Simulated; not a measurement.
Al: geometry relaxation

Al (Fm-3m, 1 atom in the cell), computed with DFT, PBEsol, plane waves, PAW, no spin polarisation.

The structure was built on a prototype by a generator; it need not be a known phase.

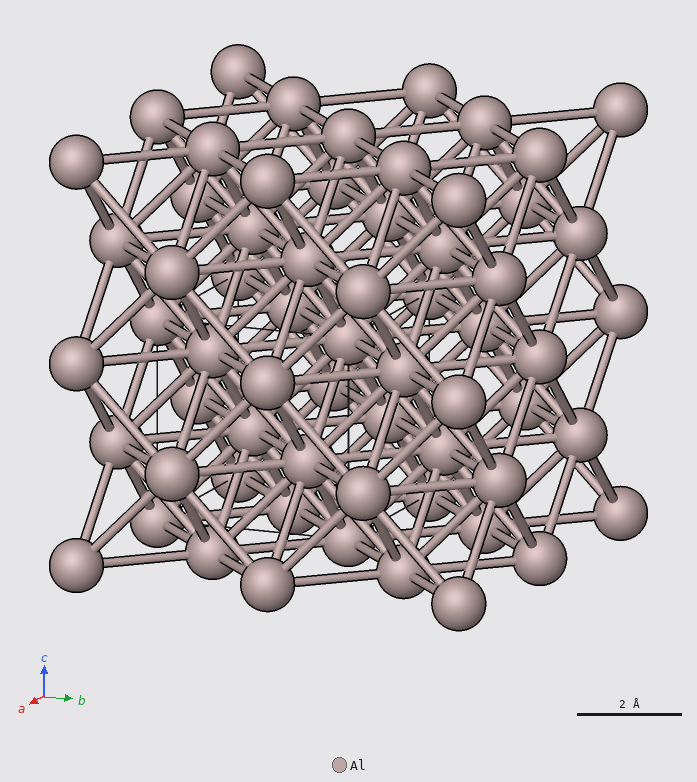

The structure as given in the input (ball-and-stick view of the cell 4 times as large as that of the calculation, set on its symmetry axes, repeated 2 × 2 × 2, seen slightly off an axis). An atom can appear more than once, as a periodic image. Near neighbours in the periodic cell (some may lie outside the picture): Al has 12 Al at 2.84 Å.

**Results in brief**

| quantity | value |
| --- | --- |
| outcome | converged |
| space group (tolerance 0.01 Å) | Fm-3m (225) |
| electrons treated | 3 |
| free energy | −524.5589 eV |
| Fermi energy | 8.121 eV |
| pressure | 0.04 GPa |
| final volume | 16.18 Å³ |
| largest force (length of the vector) at the end | under 0.001 eV/Å |
| final cell | a = 2.839 Å, b = 2.839 Å, c = 2.839 Å, α = 60.00°, β = 60.00°, γ = 60.00° |
| hardware | 1 thread of Arm Neoverse V2, 112 GiB of memory available, shared host |
| wall time | 1.9 s |
| peak memory | 0.29 GiB |

**Notes**

Settings chosen away from the usual ones: basis.ecutrho_ratio = 9.

**Input file**
```yaml
crystal:
  lattice:
    - [0.0, 2.0073479706, 2.0073479706]
    - [2.0073479706, 0.0, 2.0073479706]
    - [2.0073479706, 2.0073479706, 0.0]
  atoms:
    - { symbol: Al, position: [0.0, 0.0, 0.0] }
kpoints:
  mp_grid: { grid: [16, 16, 16] }
scf:
  occupations: { method: fermi_dirac, width: 0.1 }
hamiltonian:
  xc: pbesol
  pseudopotentials: { kind: paw }
output:
  forces: true
  stress: true
  write_density: true
  write_potential: true
  elf: true
  volumetric_format: npy
relax:
  f_tol: 0.005
  max_steps: 40
  cell: {}
basis:
  ecutrho_ratio: 9
```

Launch command:
```bash
dft run input.yaml --threads 1 --pin off --max-ram 2048MiB --backend cpu --events-out ev --progress --plain --runs-dir out
```

**What the program printed**
```
Engine: dft, aarch64-unknown-linux-gnu
Pseudopotentials: kind: paw
Pseudopotential: Al, paw, valence charge 3, recommended cutoff 420 eV (normal), Al.paw
Functional definition: PBEsol
  exchange = pbesol_x
  correlation = pbesol_c
Crystal: 1 atoms, lattice volume = 16.177 Å³
Basis set: ecut = 420 eV, 331 PW (Γ), exchange–correlation on 60×60×60 points (8 copies of the dense FFT grid, shifted against one another)
Bands: 6, of which v1, the nominal top of the filled ones, is band 2 counted from 1 (1 counted from 0)
Symmetry: 48 space group operations
Space group: Fm-3m (ITA 225), of the structure as read, at distance tolerance 2.5e-5 Å
k-points: 145 of 4096
Non-local potential: Al, projectors of the file, l = 0: 2, l = 1: 2, l = 2: 1
PAW form: soft (Blöchl's): semilocal exchange-correlation on the pseudo side does not see the compensation charge
PAW frozen core: Al, regenerated for the run's functional, and the local potential with it (the file was generated under x = pbe(κ = 0.804, μ = 0.2195149727645171), c = pbe(β = 0.06672455060314922))
PAW one-centre angular grid: Al, 110 points (default); XC on 64 Gauss nodes
Initial density: superposition of atomic densities (neutral atoms: chi_scale 0, normalization atom), corrected by the library's trained network
Initial wavefunctions: pseudopotential atomic-orbital guess
Functional: x = pbesol(κ = 0.804, μ = 0.12345679012345678), c = pbesol(β = 0.046)
SCF iter   1: F=—  HF=-524.558916 eV  |F-HF|=—  |Δ(HF+E_count)|=         —  Δρ=7.73e-4  dr2=4.56e-5  ethr=1.77e-3  ⟨swp⟩=4.8  Hψ=7448  notcnv=0
preconditioner: auto → none  [metal: Δε(μ)=0.121 eV  Ē_g=13.352 eV  σ=0.100 eV  W_gap=0.29  n_scr=0 (ndim 8)  ℏωp=16.0 eV  f_vac=0.000  D(μ)=0.33/eV (n_scr^D=0)]
SCF iter   2: F=—  HF=-524.558919 eV  |F-HF|=—  |Δ(HF+E_count)|=   3.49e-6  Δρ=3.90e-4  dr2=1.15e-5  ethr=1.52e-6  ⟨swp⟩=1.8  Hψ=2145  notcnv=0
iter 3 did not close the SCF: its close was put off for the readings that it lacked (scf_convergence_deferred on its scf_iter line)
SCF iter   3: F=-524.558924 eV  HF=-524.558924 eV  |F-HF|=1.73e-8  |Δ(HF+E_count)|=   4.56e-6  Δρ=1.72e-5  dr2=5.09e-8  ethr=3.84e-7  ⟨swp⟩=1.0  Hψ=830  notcnv=0
iter 4 did not close the SCF: its close was put off for the readings that it lacked (scf_convergence_deferred on its scf_iter line)
SCF iter   4: F=-524.558924 eV  HF=-524.558924 eV  |F-HF|=1.94e-9  |Δ(HF+E_count)|=   1.48e-8  Δρ=6.48e-6  dr2=6.83e-9  ethr=1.70e-9  ⟨swp⟩=1.1  Hψ=849  notcnv=0
iter 5 did not close the SCF: its close was put off for the readings that it lacked (scf_convergence_deferred on its scf_iter line)
SCF iter   5: F=-524.558924 eV  HF=-524.558924 eV  |F-HF|=2.33e-11  |Δ(HF+E_count)|=   1.73e-9  Δρ=5.10e-7  dr2=4.73e-11  ethr=2.28e-10  ⟨swp⟩=1.0  Hψ=830  notcnv=0
SCF iter   6: F=-524.558924 eV  HF=-524.558924 eV  |F-HF|=2.05e-12  |Δ(HF+E_count)|=  1.91e-11  Δρ=1.85e-7  dr2=5.57e-12  ethr=1.58e-12  ⟨swp⟩=2.9  Hψ=2670  notcnv=0
SCF 1 converged in 6 iterations: F = -524.558924 eV  dr2 = 5.57e-12
  greatest PAW one-centre occupation: 0.450 electrons in one spin orbital (limit 2), on the Al atom at site 0 (counted from 0), in its partial waves of l = 0
relax step   1: F+E_penalty+E_count = -524.55892399 eV  Δ(F+E_penalty+E_count) = +0.000e0 eV  max|allowed force component| = 0.000e0 eV/Å  Δτ_max = 0.0000 Å  P = +0.044 GPa  Ω = 16.177 Å³  (6 SCF iters, accepted)
Initial density: handed on by an earlier stage of this run
Initial wavefunctions: pseudopotential atomic-orbital guess (no wavefunctions were taken with the density)
iter 1 solved again at ethr=2.70e-9 eV; its pass at ethr=3.10e-3 eV (dr2=8.09e-8 eV) is discarded
SCF iter   1: F=—  HF=-524.558924 eV  |F-HF|=—  |Δ(HF+E_count)|=         —  Δρ=1.87e-7  dr2=5.71e-12  ethr=2.70e-9  ⟨swp⟩=3.3  Hψ=10227  notcnv=0
SCF iter   2: F=-524.558924 eV  HF=-524.558924 eV  |F-HF|=2.27e-13  |Δ(HF+E_count)|=   4.66e-8  Δρ=8.54e-8  dr2=1.18e-12  ethr=1.00e-12  ⟨swp⟩=5.5  Hψ=3927  notcnv=0
SCF 2 converged in 2 iterations: F = -524.558924 eV  dr2 = 1.18e-12
relax step   2: F+E_penalty+E_count = -524.55892399 eV  Δ(F+E_penalty+E_count) = -3.411e-13 eV  max|allowed force component| = 0.000e0 eV/Å  Δτ_max = 0.0000 Å  P = +0.044 GPa  Ω = 16.177 Å³  stress off target by 4.42e-2 GPa  SCF on the basis re-selected at this cell (its energy is not comparable with the rows above)  (2 SCF iters)
basis re-selected at this cell: Δ(F+E_penalty+E_count) = -3.411e-13 eV, ΔP = +0.000 GPa vs the last step (what re-selecting the basis moved, of the pressure what is left beyond the Pulay correction that the steps carried, after the strain that the cell walked since its last selection, with what the two solves' SCF thresholds leave and, on support functions, any second-order correction that the steps lacked; it is no measure of the basis error at this ecutwfc). This SCF's stress stands 4.42e-2 GPa from its target on what of the cell is left free (relax.cell.stress_tol is 5.00e-2 GPa) and its largest allowed force component is 0.00e0 eV/Å (relax.f_tol is 5.00e-3 eV/Å): within both
SCF converged after 2 iterations
Free energy (F): -524.558924 eV
Harris-Foulkes:  -524.558924 eV  (|F-HF|=2.27e-13)
Internal energy: -524.547853 eV  (E = F + TS)
E sigma→0 (E₀):  -524.553388 eV
Entropy (-TS):   -0.011071 eV (-11.071 meV/atom)
Fermi energy:    8.120982 eV
--- Per-component energies (eV) ---
  E_band       = 10.849107
  E_kinetic    = 23.121732
  E_local      = 10.069075  (includes V_loc(G=0)·N_el)
  E_nonlocal   = 10.402004
  E_hartree    = 0.106309
  E_xc         = -39.526820
  E_vxc        = -29.316682  (∫ρ·V_xc dr)
  E_paw        = -454.738233  (= ΣΔE_a)
  E_vpaw       = -3.639640  (= ΣTr[D̂ρ^β])
  E_aug_tail   = -0.000000  (compensation charges beyond the density's cutoff)
  E_ewald      = -74.001058
  E_core_change = 0.019139  (= ΣΔE_core)
  E_smearing   = -0.011071  (= −TS)
  E_closure    = 0.000000  (closes the sum)
  Σ components = -524.558924   (vs F -524.558924, Δ=0.00e0)
--- Forces (eV/Å), atoms counted from 1 ---
  atom   1  Al     0.00000000     0.00000000    -0.00000000
  max |Σ_I F_I| component: 7.45e-33 eV/Å
--- Stress (GPa, compression-positive) ---
        0.044193      -0.000000       0.000000
       -0.000000       0.044193       0.000000
        0.000000       0.000000       0.044193
  P = ⅓ Tr σ = 0.0442 GPa (0.442 kbar)
--- Band table (eV; the first three rows and the last of 145) ---
  k-point 0: bands = ["-3.1681", "20.7113", "20.7113", "20.7113", "22.4260", "22.4260"]
  k-point 1: bands = ["-3.0606", "18.9814", "20.3762", "20.3762", "22.9265", "22.9265"]
  k-point 2: bands = ["-2.7386", "16.4655", "19.8351", "19.8351", "22.9862", "23.9067"]
  k-point 144: bands = ["7.2235", "7.2235", "8.2115", "9.3046", "24.0037", "24.0037"]
--- Relaxed structure (1 steps of the walk, 1 accepted, 1 SCFs on fresh bases) ---
  F+E_penalty+E_count = -524.55892399 eV   max|allowed force component| = 0.000e0 eV/Å   (the final SCF, on the basis selected at the relaxed cell)
  cell:  # Å, volume = 16.1770 Å³
    - [0.0, 2.0073479706, 2.0073479706]
    - [2.0073479706, 0.0, 2.0073479706]
    - [2.0073479706, 2.0073479706, 0.0]
  atoms:
    - { symbol: Al, position: [0.0, 0.0, 0.0] }
```

**File rho_z.tsv**
```
# z_ang	rho[e/angstrom^3]
# format = dft-planar-average/11
# lattice	0.000000000	2.007347971	2.007347971
# lattice	2.007347971	0.000000000	2.007347971
# lattice	2.007347971	2.007347971	0.000000000
# sites	1
# site	13	0.000000000	0.000000000	0.000000000
0.000000	1.834379e-1
0.094627	1.835029e-1
0.189255	1.837074e-1
0.283882	1.840890e-1
0.378509	1.847019e-1
0.473136	1.855702e-1
0.567764	1.866217e-1
0.662391	1.876467e-1
0.757018	1.883520e-1
0.851646	1.884762e-1
0.946273	1.879057e-1
1.040900	1.867345e-1
1.135527	1.852186e-1
1.230155	1.837199e-1
1.324782	1.826374e-1
1.419409	1.822485e-1
1.514037	1.826374e-1
1.608664	1.837199e-1
1.703291	1.852186e-1
1.797919	1.867345e-1
1.892546	1.879057e-1
1.987173	1.884762e-1
2.081800	1.883520e-1
2.176428	1.876467e-1
2.271055	1.866217e-1
2.365682	1.855702e-1
2.460310	1.847019e-1
2.554937	1.840890e-1
2.649564	1.837074e-1
2.744191	1.835029e-1
```

**Trajectory as extended XYZ (Å, eV, eV/Å), 2 frames, from step=1 to step=2**
```
1
Lattice="0.0000 2.0073 2.0073 2.0073 0.0000 2.0073 2.0073 2.0073 0.0000" Properties=species:S:1:pos:R:3:forces:R:3 step=1 energy=-524.55892 pressure_GPa=0.04
Al    0.0000    0.0000    0.0000    0.0000   0.0000   0.0000
1
Lattice="0.0000 2.0073 2.0073 2.0073 0.0000 2.0073 2.0073 2.0073 0.0000" Properties=species:S:1:pos:R:3:forces:R:3 step=2 energy=-524.55892 pressure_GPa=0.04
Al    0.0000    0.0000    0.0000    0.0000   0.0000   0.0000
```

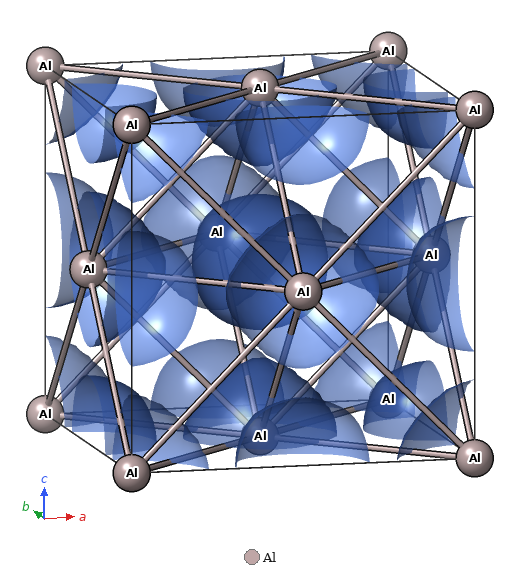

Isosurface of the electron localisation function at 0.45 (blue), seen slightly off an axis. Core shells and regions of very low density are left out. Sticks mark near contacts. The outline is the cell set on symmetry axes. Values along the shortest contacts: Al–Al (2.84 Å): the ELF is about 0.60 at the midpoint, as expected for nearly free electrons, as in a simple metal. In a PAW calculation such maps are meaningful between the atoms, not at the nuclei.

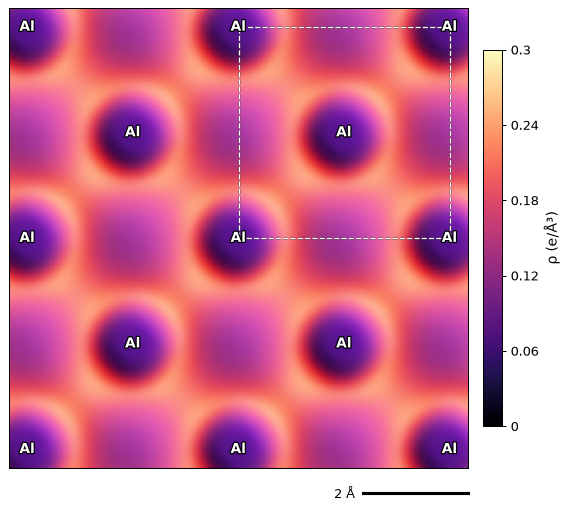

Valence pseudo-density on the (100) plane of the conventional cell. Atoms in the plane: Al. Al–Al (2.84 Å): the density is about 0.21 e/Å³ at the midpoint. Away from the nuclei the density in this plane falls to 0.12 e/Å³ at its lowest.
